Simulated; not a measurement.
# HfOs: from a guess to a relaxed structure

Aim: relax a trial structure of HfOs and see where it ends.

Computed with an electronic-structure code (DFT PBE, scalar-relativistic, plane waves, PAW, unless a step's input says otherwise).

### 1 The structure to begin with

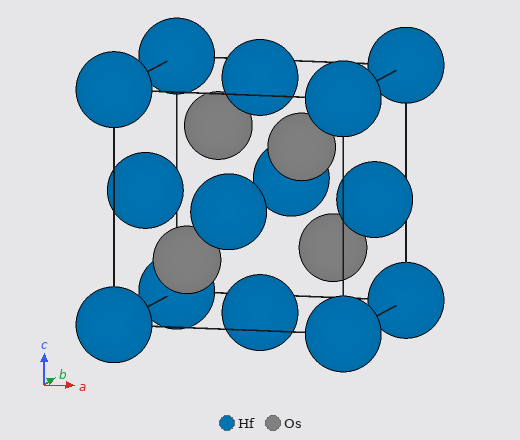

The starting structure, seen slightly off an axis (hafnium blue, osmium grey). Atoms on the faces are drawn again on the opposite ones. The cell drawn here is the conventional one.

Coordinates:

```xyz
2
Lattice="0.0000 2.7066 2.7066 2.7066 0.0000 2.7066 2.7066 2.7066 0.0000" Properties=species:S:1:pos:R:3 pbc="T T T"
Hf    0.0000    0.0000    0.0000
Os    4.0598    4.0598    4.0598
```

A structure generator made this guess: species swapped into a database cell of AlAs (F-43m, No. 216), with Hf on the Al sites and Os on the As sites. The dimensions are guesses.

### 2 A first look at the guess

Input file input.yaml:

```yaml
crystal:
  lattice:
    - [0.0, 2.70655578, 2.70655578]
    - [2.70655578, 0.0, 2.70655578]
    - [2.70655578, 2.70655578, 0.0]
  atoms:
    - { symbol: Hf, position: [0.0, 0.0, 0.0] }
    - { symbol: Os, position: [0.75, 0.75, 0.75] }
basis:
  ecutwfc: 420
kpoints:
  mp_grid: { grid: [6, 6, 6] }
hamiltonian:
  xc: pbe
scf:
  occupations: { method: gaussian, width: 0.1 }
  lower_state_search: "off"
output:
  forces: true
  stress: true
  eigenvalues: true
```

Command:

```
> dft run input.yaml --threads 1 --pin off --max-ram 2560MiB --backend cpu --events-out ev --progress --plain --runs-dir out
```

The log of the run, cut to the lines that bear on the results:

```text
[...]
SCF converged after 7 iterations
Free energy (F): -27101.848742 eV
[...]
E sigma→0 (E₀):  -27101.847333 eV
Entropy (-TS):   -0.002819 eV (-1.409 meV/atom)
Fermi energy:    18.715136 eV
[...]
--- Forces (eV/Å), atoms counted from 1 ---
  atom   1  Hf     0.00000000    -0.00000000     0.00000000
  atom   2  Os    -0.00000000     0.00000000     0.00000000
[...]
--- Stress (GPa, compression-positive) ---
       46.692383       0.000000       0.000000
        0.000000      46.692383      -0.000000
        0.000000      -0.000000      46.692383
  P = ⅓ Tr σ = 46.6924 GPa (466.924 kbar)
--- Band table (eV; the first three rows and the last of 16) ---
  k-point 0: bands = ["-65.2287", "-41.8267", "-24.9844", "-24.9844", "-24.9844", "-10.7247", "-10.7247", "-10.7247", "8.2499", "8.2758", "8.2758", "8.2758", "8.2826", "8.2826", "8.2826", "12.3074", "16.2692", "16.2692", "17.7017", "17.7017", "17.7017", "21.4434", "21.4434", "21.4434", [...]
[...]
```

Run time: 1.6 s. Hardware: 1 thread of Arm Neoverse V2, shared host; peak memory 0.3 GiB.

Read-out: pressure 46.7 GPa, largest force 0.00 eV/Å, gap on this mesh none (metal). A guess like this is first relaxed loosely on the coarse mesh.

### 3 Coarse relaxation

input.yaml, as its differences from that of step 2:

```diff
@@ -21 +21,6 @@
   eigenvalues: true
+relax:
+  adjacent_minimum: "off"
+  f_tol: 0.04
+  max_steps: 70
+  cell: { stress_tol: 0.4 }
```

Command:

```
> dft run input.yaml --threads 1 --pin off --max-ram 2560MiB --backend cpu --events-out ev --progress --plain --runs-dir out
```

The log of the run:

```text
Warning: RAYON_NUM_THREADS=1 ignored (pool sized by the plan → 1); use --threads N
Engine: dft, aarch64-unknown-linux-gnu
Pseudopotentials: kind: paw
Pseudopotential: Hf, paw, valence charge 26, recommended cutoff 420 eV (normal), Hf.paw
Pseudopotential: Os, paw, valence charge 16, recommended cutoff 420 eV (normal), Os.paw
Functional definition: PBE
  parameter kappa = 0.804
  parameter beta = 0.06672455060314922
  exchange = pbe_x(kappa = kappa, mu = beta*pi^2/3)
  correlation = pbe_c(beta = beta)
Crystal: 2 atoms, lattice volume = 39.653 Å³
Basis set: ecut = 420 eV, 749 PW (Γ), exchange–correlation on 54×54×54 points (8 copies of the dense FFT grid, shifted against one another)
Bands: 26, of which v1, the nominal top of the filled ones, is band 21 counted from 1 (20 counted from 0)
Symmetry: 24 space group operations
Space group: F-43m (ITA 216), of the structure as read, at distance tolerance 3.4e-5 Å
k-points: 16 of 216 (time reversal used)
Non-local potential: Hf, projectors of the file, l = 0: 3, l = 1: 2, l = 2: 2, l = 3: 3
Non-local potential: Os, projectors of the file, l = 0: 3, l = 1: 2, l = 2: 2, l = 3: 1
PAW form: soft (Blöchl's): semilocal exchange-correlation on the pseudo side does not see the compensation charge
PAW one-centre angular grid: Hf, 590 points (default); XC on 64 Gauss nodes
PAW one-centre angular grid: Os, 590 points (default); XC on 64 Gauss nodes
Initial density: superposition of atomic densities (neutral atoms: chi_scale 0, normalization atom), corrected by the library's trained network
Initial wavefunctions: pseudopotential atomic-orbital guess
Functional: x = pbe(κ = 0.804, μ = 0.2195149727645171), c = pbe(β = 0.06672455060314922)
SCF iter   1: F=—  HF=-27101.878733 eV  |F-HF|=—  |Δ(HF+E_count)|=         —  Δρ=1.53e-2  dr2=1.64e-1  ethr=1.77e-3  ⟨swp⟩=5.5  Hψ=1620  notcnv=0
preconditioner: auto → none  [insulator: Δε(μ)=0.213 eV  Ē_g=15.009 eV  σ=0.100 eV  W_gap=0.83  n_scr=14 (ndim 8)  ℏωp=33.4 eV  f_vac=0.008  D(μ)=0.22/eV (n_scr^D=0)  ε∞_Penn≈5.9]
SCF iter   2: F=—  HF=-27101.852230 eV  |F-HF|=—  |Δ(HF+E_count)|=   2.65e-2  Δρ=5.61e-3  dr2=2.12e-2  ethr=3.91e-4  ⟨swp⟩=1.3  Hψ=551  notcnv=0  defer=11
SCF iter   3: F=—  HF=-27101.848797 eV  |F-HF|=—  |Δ(HF+E_count)|=   3.43e-3  Δρ=6.90e-4  dr2=2.12e-4  ethr=5.05e-5  ⟨swp⟩=2.0  Hψ=484  notcnv=0  defer=11
SCF iter   4: F=—  HF=-27101.848751 eV  |F-HF|=—  |Δ(HF+E_count)|=   4.65e-5  Δρ=4.46e-4  dr2=3.70e-5  ethr=5.05e-7  ⟨swp⟩=2.0  Hψ=724  notcnv=0  defer=11
SCF iter   5: F=—  HF=-27101.848740 eV  |F-HF|=—  |Δ(HF+E_count)|=   1.06e-5  Δρ=1.25e-4  dr2=2.58e-6  ethr=8.80e-8  ⟨swp⟩=2.1  Hψ=700  notcnv=0  defer=11
SCF iter   6: F=—  HF=-27101.848742 eV  |F-HF|=—  |Δ(HF+E_count)|=   2.26e-6  Δρ=1.86e-5  dr2=6.29e-8  ethr=2.38e-10  ⟨swp⟩=7.8  Hψ=2061  notcnv=0
SCF iter   7: F=-27101.848742 eV  HF=-27101.848742 eV  |F-HF|=3.82e-10  |Δ(HF+E_count)|=   5.51e-8  Δρ=1.65e-6  dr2=5.48e-10  ethr=1.50e-10  ⟨swp⟩=4.8  Hψ=1548  notcnv=0
SCF 1 converged in 7 iterations: F = -27101.848742 eV  dr2 = 5.48e-10
relax step   1: F+E_penalty+E_count = -27101.84874226 eV  Δ(F+E_penalty+E_count) = +0.000e0 eV  max|allowed force component| = 8.142e-16 eV/Å  Δτ_max = 0.0000 Å  P = +46.692 GPa  Ω = 39.653 Å³  (7 SCF iters, dr2 threshold 1.00e-7 eV, accepted)
Crystal: 2 atoms, lattice volume = 45.740 Å³
Basis set: ecut = 420 eV, 893 PW (Γ), exchange–correlation on 54×54×54 points (8 copies of the dense FFT grid, shifted against one another)
Initial density: handed on by an earlier stage of this run
Initial wavefunctions: those handed on with the density
iter 1 solved again at ethr=1.76e-4 eV; its pass at ethr=3.10e-3 eV (dr2=7.41e-2 eV) is discarded
SCF iter   1: F=—  HF=-27103.017058 eV  |F-HF|=—  |Δ(HF+E_count)|=         —  Δρ=9.48e-3  dr2=7.35e-2  ethr=1.76e-4  ⟨swp⟩=1.4  Hψ=2384  notcnv=0
preconditioner: auto → none  [insulator: Δε(μ)=0.128 eV  Ē_g=14.555 eV  σ=0.100 eV  W_gap=0.56  n_scr=14 (ndim 8)  ℏωp=31.1 eV  f_vac=0.045  D(μ)=0.73/eV (n_scr^D=0)  ε∞_Penn≈5.6]
SCF iter   2: F=—  HF=-27103.002301 eV  |F-HF|=—  |Δ(HF+E_count)|=   1.48e-2  Δρ=5.93e-3  dr2=2.92e-2  ethr=1.75e-4  ⟨swp⟩=2.7  Hψ=755  notcnv=0
SCF iter   3: F=—  HF=-27103.005249 eV  |F-HF|=—  |Δ(HF+E_count)|=   2.95e-3  Δρ=7.60e-3  dr2=4.55e-2  ethr=6.95e-5  ⟨swp⟩=2.5  Hψ=824  notcnv=0
SCF iter   4: F=—  HF=-27102.997575 eV  |F-HF|=—  |Δ(HF+E_count)|=   7.67e-3  Δρ=1.09e-3  dr2=3.54e-4  ethr=6.95e-5  ⟨swp⟩=2.0  Hψ=511  notcnv=0
SCF iter   5: F=—  HF=-27102.997677 eV  |F-HF|=—  |Δ(HF+E_count)|=   1.02e-4  Δρ=4.31e-4  dr2=4.23e-5  ethr=8.43e-7  ⟨swp⟩=2.4  Hψ=752  notcnv=0
SCF iter   6: F=—  HF=-27102.997701 eV  |F-HF|=—  |Δ(HF+E_count)|=   2.43e-5  Δρ=6.60e-5  dr2=1.36e-6  ethr=1.01e-7  ⟨swp⟩=2.0  Hψ=705  notcnv=0
SCF iter   7: F=—  HF=-27102.997701 eV  |F-HF|=—  |Δ(HF+E_count)|=   1.30e-8  Δρ=1.90e-5  dr2=9.50e-8  ethr=4.76e-10  ⟨swp⟩=6.9  Hψ=2181  notcnv=0
SCF iter   8: F=-27102.997701 eV  HF=-27102.997701 eV  |F-HF|=1.48e-8  |Δ(HF+E_count)|=   1.46e-7  Δρ=3.98e-6  dr2=3.00e-9  ethr=2.26e-10  ⟨swp⟩=4.9  Hψ=1588  notcnv=0
SCF 2 converged in 8 iterations: F = -27102.997701 eV  dr2 = 3.00e-9
relax step   2: F+E_penalty+E_count = -27102.99770123 eV  Δ(F+E_penalty+E_count) = -1.149e0 eV  max|allowed force component| = 5.181e-16 eV/Å  Δτ_max = 0.0000 Å  P = +17.104 GPa  Ω = 45.740 Å³  energy of the carried Pulay correction = -4.611e-3 eV  (8 SCF iters, dr2 threshold 2.00e-7 eV, accepted)
Crystal: 2 atoms, lattice volume = 50.180 Å³
Basis set: ecut = 420 eV, 941 PW (Γ), exchange–correlation on 54×54×54 points (8 copies of the dense FFT grid, shifted against one another)
iter 1 solved again at ethr=8.06e-5 eV; its pass at ethr=3.10e-3 eV (dr2=3.38e-2 eV) is discarded
SCF iter   1: F=—  HF=-27103.292421 eV  |F-HF|=—  |Δ(HF+E_count)|=         —  Δρ=5.87e-3  dr2=3.29e-2  ethr=8.06e-5  ⟨swp⟩=2.0  Hψ=2316  notcnv=0
preconditioner: auto → LDOS  [insulator: Δε(μ)=0.120 eV  Ē_g=14.348 eV  σ=0.100 eV  W_gap=0.60  n_scr=14 (ndim 8)  ℏωp=29.7 eV  f_vac=0.052  D(μ)=1.03/eV (n_scr^D=8)  ε∞_Penn≈5.3  β→1.0]
SCF iter   2: F=—  HF=-27103.293501 eV  |F-HF|=—  |Δ(HF+E_count)|=   1.08e-3  Δρ=7.16e-3  dr2=5.39e-2  ethr=7.84e-5  ⟨swp⟩=2.0  Hψ=752  notcnv=0
SCF iter   3: F=—  HF=-27103.285123 eV  |F-HF|=—  |Δ(HF+E_count)|=   8.38e-3  Δρ=3.50e-3  dr2=1.15e-2  ethr=7.84e-5  ⟨swp⟩=2.0  Hψ=726  notcnv=0
SCF iter   4: F=—  HF=-27103.283445 eV  |F-HF|=—  |Δ(HF+E_count)|=   1.68e-3  Δρ=7.64e-4  dr2=5.08e-4  ethr=2.75e-5  ⟨swp⟩=2.0  Hψ=464  notcnv=0
SCF iter   5: F=—  HF=-27103.283363 eV  |F-HF|=—  |Δ(HF+E_count)|=   8.21e-5  Δρ=9.33e-5  dr2=4.37e-6  ethr=1.21e-6  ⟨swp⟩=2.3  Hψ=681  notcnv=0
SCF iter   6: F=—  HF=-27103.283353 eV  |F-HF|=—  |Δ(HF+E_count)|=   9.99e-6  Δρ=2.01e-5  dr2=1.79e-7  ethr=4.76e-10  ⟨swp⟩=4.9  Hψ=2377  notcnv=0
SCF iter   7: F=-27103.283353 eV  HF=-27103.283353 eV  |F-HF|=0.00e0  |Δ(HF+E_count)|=   6.71e-8  Δρ=2.31e-6  dr2=2.40e-9  ethr=4.25e-10  ⟨swp⟩=3.0  Hψ=1611  notcnv=0
SCF 3 converged in 7 iterations: F = -27103.283353 eV  dr2 = 2.40e-9
relax step   3: F+E_penalty+E_count = -27103.28335273 eV  Δ(F+E_penalty+E_count) = -2.857e-1 eV  max|allowed force component| = 4.533e-16 eV/Å  Δτ_max = 0.0000 Å  P = +4.585 GPa  Ω = 50.180 Å³  energy of the carried Pulay correction = -7.584e-3 eV  (7 SCF iters, dr2 threshold 2.00e-7 eV, accepted)
[... 12 lines left out ...]
relax step   4: F+E_penalty+E_count = -27103.31161249 eV  Δ(F+E_penalty+E_count) = -2.826e-2 eV  max|allowed force component| = 1.804e-16 eV/Å  Δτ_max = 0.0000 Å  P = +0.606 GPa  Ω = 52.029 Å³  energy of the carried Pulay correction = -8.738e-3 eV  (6 SCF iters, dr2 threshold 2.00e-7 eV, accepted)
[... 10 lines left out ...]
relax step   5: F+E_penalty+E_count = -27103.31200046 eV  Δ(F+E_penalty+E_count) = -3.880e-4 eV  max|allowed force component| = 4.210e-16 eV/Å  Δτ_max = 0.0000 Å  P = -0.007 GPa  Ω = 52.337 Å³  energy of the carried Pulay correction = -8.927e-3 eV  (6 SCF iters, dr2 threshold 2.00e-7 eV, accepted)
[... 12 lines left out ...]
relax step   6: F+E_penalty+E_count = -27103.32936844 eV  Δ(F+E_penalty+E_count) = -1.737e-2 eV  max|allowed force component| = 4.580e-16 eV/Å  Δτ_max = 0.0000 Å  P = +0.524 GPa  Ω = 52.337 Å³  stress off target by 5.24e-1 GPa  SCF on the basis re-selected at this cell (its energy is not comparable with the rows above)  (7 SCF iters)
[... 11 lines left out ...]
relax step   7: F+E_penalty+E_count = -27103.32975915 eV  Δ(F+E_penalty+E_count) = -3.907e-4 eV  max|allowed force component| = 2.313e-16 eV/Å  Δτ_max = 0.0000 Å  P = +0.049 GPa  Ω = 52.604 Å³  energy of the carried Pulay correction = -8.388e-5 eV  (6 SCF iters, dr2 threshold 2.00e-7 eV, accepted)
iter 1 solved again at ethr=1.27e-7 eV; its pass at ethr=3.10e-3 eV (dr2=5.32e-5 eV) is discarded
SCF iter   1: F=—  HF=-27103.329728 eV  |F-HF|=—  |Δ(HF+E_count)|=         —  Δρ=1.29e-4  dr2=1.98e-7  ethr=1.27e-7  ⟨swp⟩=3.0  Hψ=2513  notcnv=0
preconditioner: auto → none  [insulator: Δε(μ)=0.150 eV  Ē_g=9.971 eV  σ=0.100 eV  W_gap=0.70  n_scr=14 (ndim 8)  ℏωp=26.1 eV  f_vac=0.042  D(μ)=0.96/eV (n_scr^D=0)  ε∞_Penn≈7.9]
SCF iter   2: F=—  HF=-27103.329811 eV  |F-HF|=—  |Δ(HF+E_count)|=   8.26e-5  Δρ=6.50e-5  dr2=1.18e-7  ethr=4.72e-10  ⟨swp⟩=2.1  Hψ=751  notcnv=0
SCF iter   3: F=—  HF=-27103.329834 eV  |F-HF|=—  |Δ(HF+E_count)|=   2.38e-5  Δρ=3.42e-5  dr2=5.18e-7  ethr=2.81e-10  ⟨swp⟩=2.0  Hψ=720  notcnv=0  recentre
SCF iter   4: F=-27103.329839 eV  HF=-27103.329839 eV  |F-HF|=1.90e-7  |Δ(HF+E_count)|=   4.40e-6  Δρ=5.31e-6  dr2=6.87e-10  ethr=3.05e-12  ⟨swp⟩=3.9  Hψ=1838  notcnv=0
SCF 8 converged in 4 iterations: F = -27103.329839 eV  dr2 = 6.87e-10
relax step   8: F+E_penalty+E_count = -27103.32983897 eV  Δ(F+E_penalty+E_count) = -7.982e-5 eV  max|allowed force component| = 2.683e-16 eV/Å  Δτ_max = 0.0000 Å  P = +0.046 GPa  Ω = 52.604 Å³  stress off target by 4.59e-2 GPa  SCF on the basis re-selected at this cell (its energy is not comparable with the rows above)  (4 SCF iters)
basis re-selected at this cell: Δ(F+E_penalty+E_count) = -7.982e-5 eV, ΔP = -0.003 GPa vs the last step (what re-selecting the basis moved, of the pressure what is left beyond the Pulay correction that the steps carried, after the strain that the cell walked since its last selection, with what the two solves' SCF thresholds leave and, on support functions, any second-order correction that the steps lacked; it is no measure of the basis error at this ecutwfc). This SCF's stress stands 4.59e-2 GPa from its target on what of the cell is left free (relax.cell.stress_tol is 4.00e-1 GPa) and its largest allowed force component is 2.68e-16 eV/Å (relax.f_tol is 4.00e-2 eV/Å): within both
SCF converged after 4 iterations
Free energy (F): -27103.329839 eV
Harris-Foulkes:  -27103.329839 eV  (|F-HF|=1.90e-7)
Internal energy: -27103.325042 eV  (E = F + TS)
E sigma→0 (E₀):  -27103.327441 eV
Entropy (-TS):   -0.004797 eV (-2.398 meV/atom)
Fermi energy:    13.237429 eV
--- Per-component energies (eV) ---
  E_band       = -348.705934
  E_kinetic    = 991.611019
  E_local      = -7971.722357  (includes V_loc(G=0)·N_el)
  E_nonlocal   = -1242.962063
  E_hartree    = 3606.716729
  E_xc         = -565.470447
  E_vxc        = -548.203845  (∫ρ·V_xc dr)
  E_paw        = -15941.287577  (= ΣΔE_a)
  E_vpaw       = 1209.136467  (= ΣTr[D̂ρ^β])
  E_aug_tail   = -0.000084  (compensation charges beyond the density's cutoff)
  E_ewald      = -5980.210262
  E_smearing   = -0.004797  (= −TS)
  E_closure    = 0.000000  (closes the sum)
  Σ components = -27103.329839   (vs F -27103.329839, Δ=0.00e0)
--- Forces (eV/Å), atoms counted from 1 ---
  atom   1  Hf    -0.00000000    -0.00000000    -0.00000000
  atom   2  Os     0.00000000     0.00000000     0.00000000
  max |Σ_I F_I| component: 7.40e-17 eV/Å
--- Stress (GPa, compression-positive) ---
        0.045919       0.000000       0.000000
       -0.000000       0.045919      -0.000000
        0.000000      -0.000000       0.045919
  P = ⅓ Tr σ = 0.0459 GPa (0.459 kbar)
--- Band table (eV; the first three rows and the last of 16) ---
  k-point 0: bands = ["-70.7250", "-47.9397", "-30.2956", "-30.2956", "-30.2956", "-16.6516", "-16.6516", "-16.6516", "2.0999", "2.1016", "2.1016", "2.1016", "2.1103", "2.1103", "2.1103", "7.6629", "11.7690", "11.7690", "12.3847", "12.3847", "12.3847", "15.4039", "15.4039", "15.4039", "19.0640", "19.0640"]
  k-point 1: bands = ["-70.7250", "-47.9402", "-30.2964", "-30.2964", "-30.2948", "-16.6581", "-16.6496", "-16.6496", "2.0984", "2.1016", "2.1016", "2.1018", "2.1079", "2.1079", "2.1103", "8.1145", "11.6321", "11.6321", "12.3036", "12.6258", "12.6258", "14.6641", "15.4708", "15.4708", "18.9349", "18.9349"]
  k-point 2: bands = ["-70.7249", "-47.9411", "-30.2980", "-30.2980", "-30.2932", "-16.6709", "-16.6458", "-16.6458", "2.0949", "2.1010", "2.1010", "2.1026", "2.1039", "2.1039", "2.1105", "9.2568", "11.6843", "11.6843", "12.1286", "12.6035", "12.6035", "13.4788", "15.9171", "15.9171", "18.6177", "18.6177"]
  k-point 15: bands = ["-70.7248", "-47.9421", "-30.3040", "-30.3027", "-30.2843", "-16.6876", "-16.6442", "-16.6361", "2.0968", "2.0971", "2.0973", "2.0998", "2.1007", "2.1042", "2.1086", "10.9581", "10.9955", "11.9119", "11.9421", "12.6667", "13.1620", "13.6304", "15.3178", "17.3465", "18.1268", "18.4994"]
--- Relaxed structure (6 steps of the walk, 6 accepted, 2 SCFs on fresh bases) ---
  F+E_penalty+E_count = -27103.32983897 eV   max|allowed force component| = 2.683e-16 eV/Å   (the final SCF, on the basis selected at the relaxed cell)
  cell:  # Å, volume = 52.6037 Å³
    - [1.136435306479103e-32, 2.973917171436718, 2.9739171714367174]
    - [2.9739171714367174, 9.389058857545146e-33, 2.9739171714367174]
    - [2.9739171714367174, 2.973917171436718, 2.2300611554543468e-33]
  atoms:
    - { symbol: Hf, position: [-2.1821775137357496e-33, -5.692636992354132e-34, 4.269477744265598e-33] }
    - { symbol: Os, position: [0.7500000000000002, 0.75, 0.7500000000000003] }
```

It took 14 s on 1 thread of Arm Neoverse V2, shared host; peak memory 0.34 GiB.

Relaxation path:

| step | energy from step 1 (eV/cell) | largest force component (eV/Å) | pressure (GPa) | volume (Å³) |
| --- | --- | --- | --- | --- |
| 1 | 0.0000 | 0.0000 | 46.69 | 39.65 |
| 2 | -1.1490 | 0.0000 | 17.10 | 45.74 |
| 3 | -1.4346 | 0.0000 | 4.58 | 50.18 |
| 4 | -1.4629 | 0.0000 | 0.61 | 52.03 |
| 5 | -1.4633 | 0.0000 | -0.01 | 52.34 |
| 6 | -1.4806 | 0.0000 | 0.52 | 52.34 |
| 7 | -1.4810 | 0.0000 | 0.05 | 52.60 |
| 8 | -1.4811 | 0.0000 | 0.05 | 52.60 |

Step 1 is the start. Steps 6, 8 each repeat the geometry before them on a plane-wave basis chosen anew, so the energy can jump there without any move.

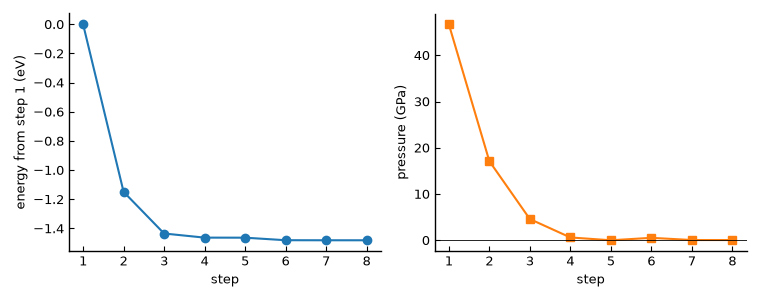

Energy and pressure along the relaxation.

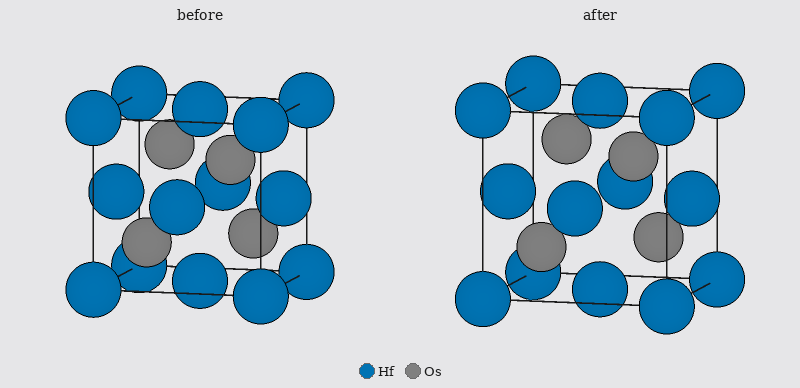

The structure before (left) and after (right) the relaxation, drawn at the same scale.

Lengths and angles in the start's conventional setting:

|  | before | after | change |
| --- | --- | --- | --- |
| a (Å) | 5.413 | 5.948 | +9.9 % |
| b (Å) | 5.413 | 5.948 | +9.9 % |
| c (Å) | 5.413 | 5.948 | +9.9 % |
| volume (Å³/atom) | 19.83 | 26.30 | +32.7 % |
| shortest distance (Å) | 2.344 | 2.575 | +9.9 % |
| space group (0.01 Å) | F-43m | F-43m | same |

The run keeps the 24 symmetry operations of the start, so it could not have lowered the symmetry.

### 4 Spin check on a coarse mesh

Input file input.yaml:

```yaml
crystal:
  lattice:
    - [0.0, 2.9739171714, 2.9739171714]
    - [2.9739171714, 0.0, 2.9739171714]
    - [2.9739171714, 2.9739171714, 0.0]
  atoms:
    - { symbol: Hf, position: [0.0, 0.0, 0.0] }
    - { symbol: Os, position: [0.25, 0.25, 0.25], spin: 1.0 }
basis:
  ecutwfc: 420
kpoints:
  mp_grid: { grid: [6, 6, 6] }
hamiltonian:
  xc: pbe
scf:
  occupations: { method: gaussian, width: 0.1 }
  lower_state_search: "off"
output:
  forces: true
  stress: true
  eigenvalues: true
  populations: true
magnetization:
  spin_polarized: true
```

Command:

```
> dft run input.yaml --threads 1 --pin off --max-ram 2560MiB --backend cpu --events-out ev --progress --plain --runs-dir out
```

The log of the run, cut to the lines that bear on the results:

```text
[...]
SCF converged after 16 iterations
Magnetization: -0.0000 μB (21.0000 up, 21.0000 down)
Absolute magnetization: 0.0000 μB (∫|ρ↑−ρ↓|, with the PAW one-centre terms)
Spin contamination: 0.0000 ħ² per cell (⟨S²⟩ above its minimum at these occupations)
Per-site moments (μB) at R_I (Å): [(2.169237729860485e-6, 1.0623887254130537), (-9.208678332480485e-6, 1.0623887254130537)]
Free energy (F): -27103.329839 eV
[...]
E sigma→0 (E₀):  -27103.327441 eV
Entropy (-TS):   -0.004797 eV (-2.398 meV/atom)
Fermi energy:    13.237426 eV
[...]
--- Forces (eV/Å), atoms counted from 1 ---
  atom   1  Hf    -0.00000000     0.00000000    -0.00000000
  atom   2  Os     0.00000000     0.00000000    -0.00000000
[...]
--- Stress (GPa, compression-positive) ---
        0.045920      -0.000000       0.000000
       -0.000000       0.045920      -0.000000
        0.000000      -0.000000       0.045920
  P = ⅓ Tr σ = 0.0459 GPa (0.459 kbar)
--- Band table (eV; the first three rows and the last of 32) ---
  k-point 0 ↑: bands = ["-70.7250", "-47.9397", "-30.2956", "-30.2956", "-30.2956", "-16.6516", "-16.6516", "-16.6516", "2.0999", "2.1016", "2.1016", "2.1016", "2.1103", "2.1103", "2.1103", "7.6629", "11.7690", "11.7690", "12.3847", "12.3847", "12.3847", "15.4039", "15.4039", "15.4039", [...]
--- Löwdin populations: 2 sites ---
  site symbol       q [e]    m [muB]
     0     Hf     25.5438     0.0000
     1     Os     16.3582    -0.0000
  spilling = 0.002334 (of n_electrons = 42.000000)
```

Run time: 6 s. Hardware: 1 thread of Arm Neoverse V2, shared host; peak memory 0.33 GiB.

Site by site:

| atom | Löwdin electrons |
| --- | --- |
| Hf1 | 25.54 |
| Os2 | 16.36 |

The same cell is solved with trial moments on Os. The largest site moment that stays is 0.00 μB and the cell's total 0.00 μB. The workflow keeps spin only above 0.25 μB on a site, so the next run goes without spin.

(Part 1 of 2 ends here.)
